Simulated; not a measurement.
# MoC2: what a guessed cell relaxes into

The task: take a trial cell of MoC2 to zero force and stress.

Computed with an electronic-structure code (DFT PBE, scalar-relativistic, plane waves, PAW, unless a step's input says otherwise).

1 further run of the same task is left out (it didn't finish).

### Step 1. The structure to begin with

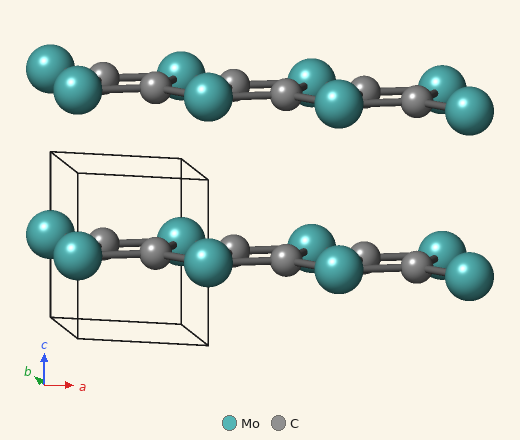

The starting structure, seen slightly off an axis (molybdenum teal, carbon grey). 3×1×2 cells are drawn. Atoms on the faces are drawn again on the opposite ones.

As a file:

```cif
data_structure
_symmetry_space_group_name_H-M 'P 1'
_symmetry_Int_Tables_number 1
_cell_length_a 3.4867
_cell_length_b 3.4867
_cell_length_c 4.2455
_cell_angle_alpha 90.000
_cell_angle_beta 90.000
_cell_angle_gamma 120.000
_cell_volume 44.70
loop_
_atom_site_label
_atom_site_type_symbol
_atom_site_fract_x
_atom_site_fract_y
_atom_site_fract_z
_atom_site_occupancy
Mo1 Mo 0.00000 0.00000 0.50000 1
C1 C 0.33333 0.66667 0.50000 1
C2 C 0.66667 0.33333 0.50000 1
```

A structure generator made this guess: random cell by space group and Wyckoff sites (P6/mmm, No. 191). Its size is a rough estimate.

### Step 2. Probe: one point on a coarse mesh

Contents of input.yaml:

```yaml
crystal:
  lattice:
    - [3.4867476, 0.0, 0.0]
    - [-1.7433738, 3.019612, 0.0]
    - [0.0, 0.0, 4.24545881]
  atoms:
    - { symbol: Mo, position: [0.0, 0.0, 0.5] }
    - { symbol: C, position: [0.33333333, 0.66666667, 0.5] }
    - { symbol: C, position: [0.66666667, 0.33333333, 0.5] }
basis:
  ecutwfc: 420
kpoints:
  mp_grid: { grid: [6, 6, 4] }
hamiltonian:
  xc: pbe
scf:
  occupations: { method: gaussian, width: 0.1 }
  lower_state_search: "off"
output:
  forces: true
  stress: true
  eigenvalues: true
```

Started as:

```console
> dft run input.yaml --threads 1 --pin off --max-ram 2560MiB --backend cpu --events-out ev --progress --plain --runs-dir out
```

What it wrote (excerpt; [...] marks lines left out):

```text
Warning: RAYON_NUM_THREADS=1 ignored (pool sized by the plan → 1); use --threads N
[...]
Pseudopotentials: kind: paw
Pseudopotential: Mo, paw, valence charge 14, recommended cutoff 420 eV (normal), Mo.paw
Pseudopotential: C, paw, valence charge 4, recommended cutoff 420 eV (normal), C.paw
Functional definition: PBE
[...]
Crystal: 3 atoms, lattice volume = 44.699 Å³
Basis set: ecut = 420 eV, 849 PW (Γ), exchange–correlation on 48×48×60 points (8 copies of the dense FFT grid, shifted against one another)
Bands: 15, of which v1, the nominal top of the filled ones, is band 11 counted from 1 (10 counted from 0)
Symmetry: 24 space group operations
Space group: P6/mmm (ITA 191), of the structure as read, at distance tolerance 3.5e-5 Å
k-points: 21 of 144
[...]
SCF iter   1: F=—  HF=-5449.817146 eV  |F-HF|=—  |Δ(HF+E_count)|=         —  Δρ=1.25e-2  dr2=8.48e-2  ethr=1.77e-3  ⟨swp⟩=5.7  Hψ=1657  notcnv=0
[...]
SCF iter   7: F=-5449.817035 eV  HF=-5449.817035 eV  |F-HF|=7.48e-9  |Δ(HF+E_count)|=   8.41e-8  Δρ=4.83e-6  dr2=1.06e-8  ethr=3.41e-10  ⟨swp⟩=3.0  Hψ=1214  notcnv=0
[...]
SCF converged after 7 iterations
Free energy (F): -5449.817035 eV
[...]
E sigma→0 (E₀):  -5449.806823 eV
Entropy (-TS):   -0.020424 eV (-6.808 meV/atom)
Fermi energy:    8.838795 eV
[...]
--- Forces (eV/Å), atoms counted from 1 ---
  atom   1  Mo    -0.00000000    -0.00000000     0.00000000
  atom   2  C      0.00000000    -0.00000000     0.00000000
  atom   3  C     -0.00000000     0.00000000    -0.00000000
[...]
--- Stress (GPa, compression-positive) ---
       38.990837      -0.000000       0.000000
       -0.000000      38.990837       0.000000
        0.000000       0.000000      -7.150529
  P = ⅓ Tr σ = 23.6104 GPa (236.104 kbar)
--- Band table (eV; the first three rows and the last of 21) ---
  k-point 0: bands = ["-52.0054", "-26.2531", "-26.2531", "-26.1490", "-5.6803", "1.0250", "1.0250", "4.6402", "5.3946", "7.0539", "9.2431", "9.2431", "11.9118", "12.7085", "12.7085"]
[...]
```

It took 1.4 s on 1 thread of Arm Neoverse V2, shared host; peak memory 0.28 GiB.

The probe gives pressure 23.6 GPa, largest force 0.00 eV/Å, gap on this mesh none (metal). A cheap, loose relaxation comes first.

### Step 3. Coarse relaxation

Edit input.yaml of step 2 so:

```diff
@@ -22 +22,6 @@
   eigenvalues: true
+relax:
+  adjacent_minimum: "off"
+  f_tol: 0.04
+  max_steps: 70
+  cell: { stress_tol: 0.4 }
```

Started as:

```console
> dft run input.yaml --threads 1 --pin off --max-ram 2560MiB --backend cpu --events-out ev --progress --plain --runs-dir out
```

What it wrote:

```text
Warning: RAYON_NUM_THREADS=1 ignored (pool sized by the plan → 1); use --threads N
Engine: dft, aarch64-unknown-linux-gnu
[... 4 set-up lines as earlier in the session ...]
  parameter kappa = 0.804
  parameter beta = 0.06672455060314922
  exchange = pbe_x(kappa = kappa, mu = beta*pi^2/3)
  correlation = pbe_c(beta = beta)
Crystal: 3 atoms, lattice volume = 44.699 Å³
Basis set: ecut = 420 eV, 849 PW (Γ), exchange–correlation on 48×48×60 points (8 copies of the dense FFT grid, shifted against one another)
Bands: 15, of which v1, the nominal top of the filled ones, is band 11 counted from 1 (10 counted from 0)
[... 2 set-up lines as earlier in the session ...]
k-points: 21 of 144
Non-local potential: Mo, projectors of the file, l = 0: 3, l = 1: 2, l = 2: 2, l = 3: 1
Non-local potential: C, projectors of the file, l = 0: 2, l = 1: 2, l = 2: 1
PAW form: soft (Blöchl's): semilocal exchange-correlation on the pseudo side does not see the compensation charge
PAW one-centre angular grid: Mo, 590 points (default); XC on 64 Gauss nodes
PAW one-centre angular grid: C, 110 points (default); XC on 64 Gauss nodes
Initial density: superposition of atomic densities (neutral atoms: chi_scale 0, normalization atom), corrected by the library's trained network
Initial wavefunctions: pseudopotential atomic-orbital guess
Functional: x = pbe(κ = 0.804, μ = 0.2195149727645171), c = pbe(β = 0.06672455060314922)
SCF iter   1: F=—  HF=-5449.817158 eV  |F-HF|=—  |Δ(HF+E_count)|=         —  Δρ=1.25e-2  dr2=8.48e-2  ethr=1.77e-3  ⟨swp⟩=5.7  Hψ=1659  notcnv=0
preconditioner: auto → LDOS  [metal: Δε(μ)=0.004 eV  Ē_g=7.517 eV  σ=0.100 eV  W_gap=0.02  n_scr=8 (ndim 8)  ℏωp=20.8 eV  f_vac=0.118  D(μ)=3.87/eV (n_scr^D=52)  β→1.0]
SCF iter   2: F=—  HF=-5449.818735 eV  |F-HF|=—  |Δ(HF+E_count)|=   1.58e-3  Δρ=5.50e-3  dr2=8.95e-3  ethr=3.86e-4  ⟨swp⟩=2.1  Hψ=570  notcnv=0
SCF iter   3: F=—  HF=-5449.817220 eV  |F-HF|=—  |Δ(HF+E_count)|=   1.52e-3  Δρ=2.12e-3  dr2=2.31e-3  ethr=4.07e-5  ⟨swp⟩=2.4  Hψ=577  notcnv=0
SCF iter   4: F=—  HF=-5449.817058 eV  |F-HF|=—  |Δ(HF+E_count)|=   1.61e-4  Δρ=7.69e-4  dr2=3.48e-4  ethr=1.05e-5  ⟨swp⟩=1.0  Hψ=315  notcnv=0
SCF iter   5: F=—  HF=-5449.817030 eV  |F-HF|=—  |Δ(HF+E_count)|=   2.80e-5  Δρ=1.42e-4  dr2=1.16e-5  ethr=1.58e-6  ⟨swp⟩=1.0  Hψ=315  notcnv=0
SCF iter   6: F=—  HF=-5449.817035 eV  |F-HF|=—  |Δ(HF+E_count)|=   5.03e-6  Δρ=1.40e-5  dr2=7.25e-8  ethr=4.55e-10  ⟨swp⟩=4.7  Hψ=1527  notcnv=0
SCF iter   7: F=-5449.817035 eV  HF=-5449.817035 eV  |F-HF|=7.22e-9  |Δ(HF+E_count)|=   8.42e-8  Δρ=4.77e-6  dr2=1.03e-8  ethr=3.30e-10  ⟨swp⟩=2.9  Hψ=1221  notcnv=0
SCF 1 converged in 7 iterations: F = -5449.817035 eV  dr2 = 1.03e-8
relax step   1: F+E_penalty+E_count = -5449.81703530 eV  Δ(F+E_penalty+E_count) = +0.000e0 eV  max|allowed force component| = 1.804e-16 eV/Å  Δτ_max = 0.0000 Å  P = +23.610 GPa  Ω = 44.699 Å³  (7 SCF iters, dr2 threshold 1.00e-7 eV, accepted)
Crystal: 3 atoms, lattice volume = 45.437 Å³
Basis set: ecut = 420 eV, 865 PW (Γ), exchange–correlation on 48×48×60 points (8 copies of the dense FFT grid, shifted against one another)
Initial density: handed on by an earlier stage of this run
Initial wavefunctions: those handed on with the density
iter 1 solved again at ethr=8.36e-4 eV; its pass at ethr=3.10e-3 eV (dr2=1.84e-1 eV) is discarded
SCF iter   1: F=—  HF=-5450.420894 eV  |F-HF|=—  |Δ(HF+E_count)|=         —  Δρ=1.65e-2  dr2=1.89e-1  ethr=8.36e-4  ⟨swp⟩=1.0  Hψ=2368  notcnv=0
preconditioner: auto → LDOS  [metal: Δε(μ)=0.035 eV  Ē_g=6.969 eV  σ=0.100 eV  W_gap=0.20  n_scr=8 (ndim 8)  ℏωp=20.6 eV  f_vac=0.046  D(μ)=4.21/eV (n_scr^D=58)  β→1.0]
SCF iter   2: F=—  HF=-5450.395217 eV  |F-HF|=—  |Δ(HF+E_count)|=   2.57e-2  Δρ=5.17e-3  dr2=5.75e-3  ethr=8.36e-4  ⟨swp⟩=2.7  Hψ=505  notcnv=0
SCF iter   3: F=—  HF=-5450.395523 eV  |F-HF|=—  |Δ(HF+E_count)|=   3.06e-4  Δρ=1.93e-3  dr2=1.55e-3  ethr=2.61e-5  ⟨swp⟩=2.1  Hψ=583  notcnv=0
SCF iter   4: F=—  HF=-5450.395114 eV  |F-HF|=—  |Δ(HF+E_count)|=   4.09e-4  Δρ=3.53e-4  dr2=4.55e-5  ethr=7.07e-6  ⟨swp⟩=2.9  Hψ=555  notcnv=0
SCF iter   5: F=—  HF=-5450.395101 eV  |F-HF|=—  |Δ(HF+E_count)|=   1.27e-5  Δρ=4.38e-5  dr2=1.69e-6  ethr=2.07e-7  ⟨swp⟩=2.7  Hψ=542  notcnv=0
SCF iter   6: F=-5450.395101 eV  HF=-5450.395102 eV  |F-HF|=1.39e-7  |Δ(HF+E_count)|=   3.07e-7  Δρ=1.80e-5  dr2=2.09e-7  ethr=1.36e-9  ⟨swp⟩=5.9  Hψ=1444  notcnv=0
SCF 2 converged in 6 iterations: F = -5450.395101 eV  dr2 = 2.09e-7
relax step   2: F+E_penalty+E_count = -5450.39510139 eV  Δ(F+E_penalty+E_count) = -5.781e-1 eV  max|allowed force component| = 1.604e-15 eV/Å  Δτ_max = 0.0000 Å  P = +5.691 GPa  Ω = 45.437 Å³  energy of the carried Pulay correction = -1.024e-3 eV  (6 SCF iters, dr2 threshold 3.00e-7 eV, accepted)
Crystal: 3 atoms, lattice volume = 44.268 Å³
iter 1 solved again at ethr=5.70e-5 eV; its pass at ethr=3.10e-3 eV (dr2=1.25e-2 eV) is discarded
SCF iter   1: F=—  HF=-5450.576177 eV  |F-HF|=—  |Δ(HF+E_count)|=         —  Δρ=4.85e-3  dr2=1.33e-2  ethr=5.70e-5  ⟨swp⟩=1.8  Hψ=2383  notcnv=0
preconditioner: auto → none  [metal: Δε(μ)=0.028 eV  Ē_g=6.823 eV  σ=0.100 eV  W_gap=0.16  n_scr=8 (ndim 8)  ℏωp=20.9 eV  f_vac=0.000  D(μ)=3.23/eV (n_scr^D=28)]
SCF iter   2: F=—  HF=-5450.575080 eV  |F-HF|=—  |Δ(HF+E_count)|=   1.10e-3  Δρ=1.78e-3  dr2=1.07e-3  ethr=5.70e-5  ⟨swp⟩=2.1  Hψ=418  notcnv=0
SCF iter   3: F=—  HF=-5450.575156 eV  |F-HF|=—  |Δ(HF+E_count)|=   7.58e-5  Δρ=7.35e-4  dr2=2.21e-4  ethr=4.86e-6  ⟨swp⟩=2.0  Hψ=407  notcnv=0
SCF iter   4: F=—  HF=-5450.575165 eV  |F-HF|=—  |Δ(HF+E_count)|=   9.79e-6  Δρ=1.22e-4  dr2=1.79e-6  ethr=1.00e-6  ⟨swp⟩=2.4  Hψ=432  notcnv=0
iter 5 did not close the SCF: its close was put off for the readings that it lacked (scf_convergence_deferred on its scf_iter line)
SCF iter   5: F=-5450.575167 eV  HF=-5450.575168 eV  |F-HF|=4.48e-8  |Δ(HF+E_count)|=   2.08e-6  Δρ=1.57e-5  dr2=1.04e-7  ethr=8.15e-9  ⟨swp⟩=2.0  Hψ=478  notcnv=0
SCF iter   6: F=-5450.575168 eV  HF=-5450.575168 eV  |F-HF|=3.32e-10  |Δ(HF+E_count)|=   9.09e-9  Δρ=2.64e-6  dr2=2.18e-9  ethr=4.72e-10  ⟨swp⟩=2.0  Hψ=1152  notcnv=0
SCF 3 converged in 6 iterations: F = -5450.575168 eV  dr2 = 2.18e-9
relax step   3: F+E_penalty+E_count = -5450.57516755 eV  Δ(F+E_penalty+E_count) = -1.801e-1 eV  max|allowed force component| = 8.635e-16 eV/Å  Δτ_max = 0.0000 Å  P = -0.725 GPa  Ω = 44.268 Å³  energy of the carried Pulay correction = +6.727e-4 eV  (6 SCF iters, dr2 threshold 3.00e-7 eV, accepted)
[... from here on, the SCF cycles and remarks between the steps are left out ...]
relax step   4: F+E_penalty+E_count = -5450.71210587 eV  Δ(F+E_penalty+E_count) = -1.369e-1 eV  max|allowed force component| = 6.045e-16 eV/Å  Δτ_max = 0.0000 Å  P = -2.925 GPa  Ω = 42.293 Å³  energy of the carried Pulay correction = +3.620e-3 eV  (6 SCF iters, dr2 threshold 3.00e-7 eV, accepted)
relax step   5: F+E_penalty+E_count = -5450.85672393 eV  Δ(F+E_penalty+E_count) = -1.446e-1 eV  max|allowed force component| = 3.701e-16 eV/Å  Δτ_max = 0.0000 Å  P = -3.630 GPa  Ω = 40.062 Å³  energy of the carried Pulay correction = +7.113e-3 eV  (6 SCF iters, dr2 threshold 3.00e-7 eV, accepted)
relax step   6: F+E_penalty+E_count = -5450.97121318 eV  Δ(F+E_penalty+E_count) = -1.145e-1 eV  max|allowed force component| = 5.428e-16 eV/Å  Δτ_max = 0.0000 Å  P = -2.491 GPa  Ω = 37.661 Å³  energy of the carried Pulay correction = +1.108e-2 eV  (6 SCF iters, dr2 threshold 3.00e-7 eV, accepted)
relax step   7: F+E_penalty+E_count = -5451.03917503 eV  Δ(F+E_penalty+E_count) = -6.796e-2 eV  max|allowed force component| = 5.674e-16 eV/Å  Δτ_max = 0.0000 Å  P = +1.333 GPa  Ω = 35.168 Å³  energy of the carried Pulay correction = +1.545e-2 eV  (6 SCF iters, dr2 threshold 3.00e-7 eV, accepted)
relax step   8: F+E_penalty+E_count = -5450.93792419 eV  Δ(F+E_penalty+E_count) = +1.013e-1 eV  max|allowed force component| = 9.869e-17 eV/Å  Δτ_max = 0.0000 Å  P = +1.700 GPa  Ω = 33.465 Å³  energy of the carried Pulay correction = +1.860e-2 eV  (6 SCF iters, dr2 threshold 3.00e-7 eV, rejected (line search))
relax step   9: F+E_penalty+E_count = -5451.04239076 eV  Δ(F+E_penalty+E_count) = -3.216e-3 eV  max|allowed force component| = 2.788e-15 eV/Å  Δτ_max = 0.0000 Å  P = -0.911 GPa  Ω = 35.289 Å³  energy of the carried Pulay correction = +1.523e-2 eV  (7 SCF iters, accepted)
relax step  10: F+E_penalty+E_count = -5451.04323766 eV  Δ(F+E_penalty+E_count) = -8.469e-4 eV  max|allowed force component| = 1.086e-15 eV/Å  Δτ_max = 0.0000 Å  P = -0.023 GPa  Ω = 35.096 Å³  energy of the carried Pulay correction = +1.558e-2 eV  (6 SCF iters, dr2 threshold 3.00e-7 eV, accepted)
Basis set: ecut = 420 eV, 669 PW (Γ), exchange–correlation on 50×50×40 points (8 copies of the dense FFT grid, shifted against one another)
Initial wavefunctions: pseudopotential atomic-orbital guess (no wavefunctions were taken with the density)
iter 1 solved again at ethr=7.78e-8 eV; its pass at ethr=3.10e-3 eV (dr2=1.71e-5 eV) is discarded
SCF iter   1: F=—  HF=-5451.045293 eV  |F-HF|=—  |Δ(HF+E_count)|=         —  Δρ=4.43e-4  dr2=7.11e-6  ethr=7.78e-8  ⟨swp⟩=2.9  Hψ=2381  notcnv=0
preconditioner: auto → none  [metal: Δε(μ)=0.036 eV  Ē_g=7.097 eV  σ=0.100 eV  W_gap=0.20  n_scr=8 (ndim 8)  ℏωp=23.5 eV  f_vac=0.000  D(μ)=3.76/eV (n_scr^D=46)]
SCF iter   2: F=—  HF=-5451.045394 eV  |F-HF|=—  |Δ(HF+E_count)|=   1.01e-4  Δρ=2.20e-4  dr2=1.60e-6  ethr=3.23e-8  ⟨swp⟩=2.1  Hψ=464  notcnv=0
SCF iter   3: F=—  HF=-5451.045404 eV  |F-HF|=—  |Δ(HF+E_count)|=   9.70e-6  Δρ=1.52e-5  dr2=2.40e-8  ethr=7.29e-9  ⟨swp⟩=2.0  Hψ=462  notcnv=0
iter 4 did not close the SCF: its close was put off for the readings that it lacked (scf_convergence_deferred on its scf_iter line)
SCF iter   4: F=-5451.045404 eV  HF=-5451.045404 eV  |F-HF|=6.94e-10  |Δ(HF+E_count)|=   5.60e-8  Δρ=2.26e-6  dr2=4.16e-10  ethr=1.09e-10  ⟨swp⟩=2.3  Hψ=520  notcnv=0
iter 5 did not close the SCF: its close was put off for the readings that it lacked (scf_convergence_deferred on its scf_iter line)
SCF iter   5: F=-5451.045404 eV  HF=-5451.045404 eV  |F-HF|=5.46e-12  |Δ(HF+E_count)|=  8.07e-10  Δρ=2.72e-7  dr2=1.80e-11  ethr=1.89e-12  ⟨swp⟩=2.1  Hψ=537  notcnv=0
SCF iter   6: F=-5451.045404 eV  HF=-5451.045404 eV  |F-HF|=0.00e0  |Δ(HF+E_count)|=  9.09e-13  Δρ=7.65e-8  dr2=2.23e-13  ethr=1.00e-12  ⟨swp⟩=2.0  Hψ=912  notcnv=0
SCF 11 converged in 6 iterations: F = -5451.045404 eV  dr2 = 2.23e-13
relax step  11: F+E_penalty+E_count = -5451.04540387 eV  Δ(F+E_penalty+E_count) = -2.166e-3 eV  max|allowed force component| = 9.129e-16 eV/Å  Δτ_max = 0.0000 Å  P = +0.016 GPa  Ω = 35.096 Å³  stress off target by 2.32e-1 GPa  SCF on the basis re-selected at this cell (its energy is not comparable with the rows above)  (6 SCF iters)
basis re-selected at this cell: Δ(F+E_penalty+E_count) = -2.166e-3 eV, ΔP = +0.039 GPa vs the last step (what re-selecting the basis moved, of the pressure what is left beyond the Pulay correction that the steps carried, after the strain that the cell walked since its last selection, with what the two solves' SCF thresholds leave and, on support functions, any second-order correction that the steps lacked; it is no measure of the basis error at this ecutwfc). The dense FFT grid was sized anew with the basis: this SCF ran on 25×25×20 points, the steps before it on 24×24×30, so part of this shift can come from that change (see relax.cell in the input reference). This SCF's stress stands 2.32e-1 GPa from its target on what of the cell is left free (relax.cell.stress_tol is 4.00e-1 GPa) and its largest allowed force component is 9.13e-16 eV/Å (relax.f_tol is 4.00e-2 eV/Å): within both
SCF converged after 6 iterations
Free energy (F): -5451.045404 eV
Harris-Foulkes:  -5451.045404 eV  (|F-HF|=0.00e0)
Internal energy: -5451.026599 eV  (E = F + TS)
E sigma→0 (E₀):  -5451.036002 eV
Entropy (-TS):   -0.018804 eV (-6.268 meV/atom)
Fermi energy:    12.215806 eV
--- Per-component energies (eV) ---
  E_band       = -127.613640
  E_kinetic    = 605.386957
  E_local      = -1296.162413  (includes V_loc(G=0)·N_el)
  E_nonlocal   = 198.477978
  E_hartree    = 430.891315
  E_xc         = -275.714234
  E_vxc        = -342.953578  (∫ρ·V_xc dr)
  E_paw        = -3397.283981  (= ΣΔE_a)
  E_vpaw       = -154.145246  (= ΣTr[D̂ρ^β])
  E_aug_tail   = 0.000032  (compensation charges beyond the density's cutoff)
  E_ewald      = -1716.622253
  E_smearing   = -0.018804  (= −TS)
  E_closure    = 0.000000  (closes the sum)
  Σ components = -5451.045404   (vs F -5451.045404, Δ=0.00e0)
--- Forces (eV/Å), atoms counted from 1 ---
  atom   1  Mo    -0.00000000    -0.00000000     0.00000000
  atom   2  C      0.00000000    -0.00000000    -0.00000000
  atom   3  C     -0.00000000     0.00000000     0.00000000
  max |Σ_I F_I| component: 1.48e-16 eV/Å
--- Stress (GPa, compression-positive) ---
        0.139998       0.000000      -0.000000
        0.000000       0.139998      -0.000000
       -0.000000      -0.000000      -0.231981
  P = ⅓ Tr σ = 0.0160 GPa (0.160 kbar)
--- Band table (eV; the first three rows and the last of 21) ---
  k-point 0: bands = ["-48.4536", "-22.6023", "-22.6023", "-22.3131", "-1.5813", "5.6357", "5.6357", "7.1189", "9.6355", "11.9248", "13.8106", "13.8106", "14.9418", "14.9418", "16.1745"]
  k-point 1: bands = ["-48.4340", "-22.5818", "-22.5818", "-22.5226", "-1.1269", "5.8464", "5.8464", "7.4840", "8.6770", "12.5848", "12.5848", "13.1034", "15.0242", "15.4047", "15.4047"]
  k-point 2: bands = ["-48.4142", "-22.7264", "-22.5613", "-22.5613", "-0.5793", "6.0715", "6.0715", "7.2771", "7.9359", "11.7522", "11.7522", "13.9071", "15.6101", "15.6101", "16.3720"]
  k-point 20: bands = ["-48.4070", "-22.7107", "-22.6548", "-22.6548", "2.6413", "2.6413", "6.6029", "8.0134", "8.0134", "11.2307", "11.2307", "15.0265", "15.0265", "16.5936", "16.7158"]
--- Relaxed structure (10 steps of the walk, 9 accepted, 1 SCFs on fresh bases) ---
  F+E_penalty+E_count = -5451.04540387 eV   max|allowed force component| = 9.129e-16 eV/Å   (the final SCF, on the basis selected at the relaxed cell)
  cell:  # Å, volume = 35.0962 Å³
    - [3.689803114266254, 6.0865093484389695e-33, -6.3072635735118856e-34]
    - [-1.844901557133127, 3.195463231917512, -1.344523055637632e-17]
    - [-7.679714957603484e-34, -1.8903479167260373e-17, 2.976614291503829]
  atoms:
    - { symbol: Mo, position: [3.851859888774472e-34, 0.0, 0.5] }
    - { symbol: C, position: [0.33333333333333337, 0.6666666666666667, 0.5] }
    - { symbol: C, position: [0.6666666666666666, 0.33333333333333337, 0.5] }
```

Wall time 11 s (1 thread of Arm Neoverse V2, shared host); peak memory 0.29 GiB.

The steps of the relaxation:

```
step  E - E(step 1) (eV/cell)  largest force component (eV/Å)  pressure (GPa)  volume (Å³)
   1                   0.0000                          0.0000           23.61        44.70
   2                  -0.5781                          0.0000            5.69        45.44
   3                  -0.7581                          0.0000           -0.72        44.27
   4                  -0.8951                          0.0000           -2.92        42.29
   5                  -1.0397                          0.0000           -3.63        40.06
   6                  -1.1542                          0.0000           -2.49        37.66
   7                  -1.2221                          0.0000            1.33        35.17
   8                  -1.1209                          0.0000            1.70        33.47
   9                  -1.2254                          0.0000           -0.91        35.29
  10                  -1.2262                          0.0000           -0.02        35.10
  11                  -1.2284                          0.0000            0.02        35.10
```

Step 1 is the start. Step 11 repeats the geometry before it on a plane-wave basis chosen anew for that cell, so its energy need not be comparable with the rows above. Step 8 was tried and not accepted.

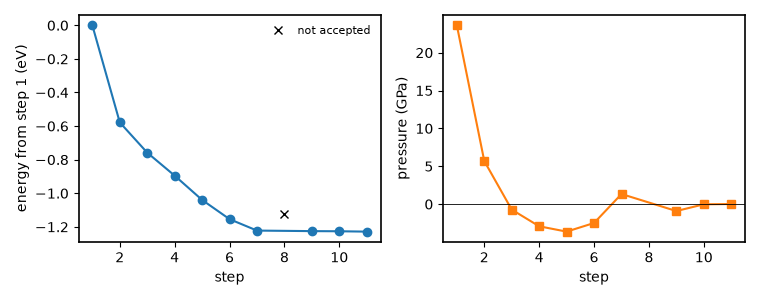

Energy and pressure along the relaxation.

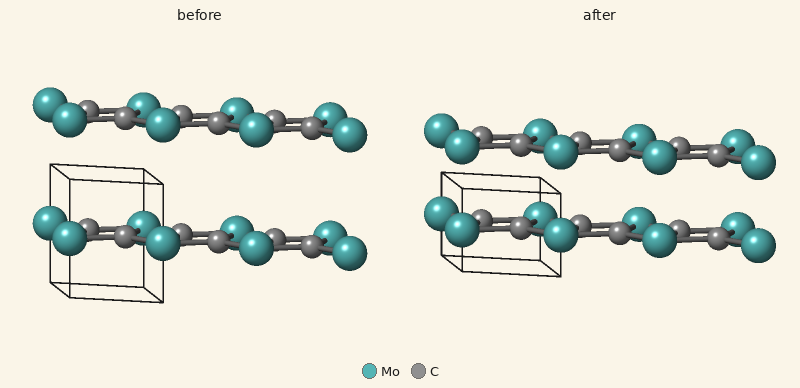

Before and after, at one scale.

|  | before | after | change |
| --- | --- | --- | --- |
| a (Å) | 3.487 | 3.690 | +5.8 % |
| b (Å) | 3.487 | 3.690 | +5.8 % |
| c (Å) | 4.245 | 2.977 | -29.9 % |
| volume (Å³/atom) | 14.90 | 11.70 | -21.5 % |
| shortest distance (Å) | 2.013 | 2.130 | +5.8 % |
| space group (0.01 Å) | P6/mmm | P6/mmm | same |

The run keeps the 24 symmetry operations of the start, so it could not have lowered the symmetry.

(Part 1 of 2 ends here.)
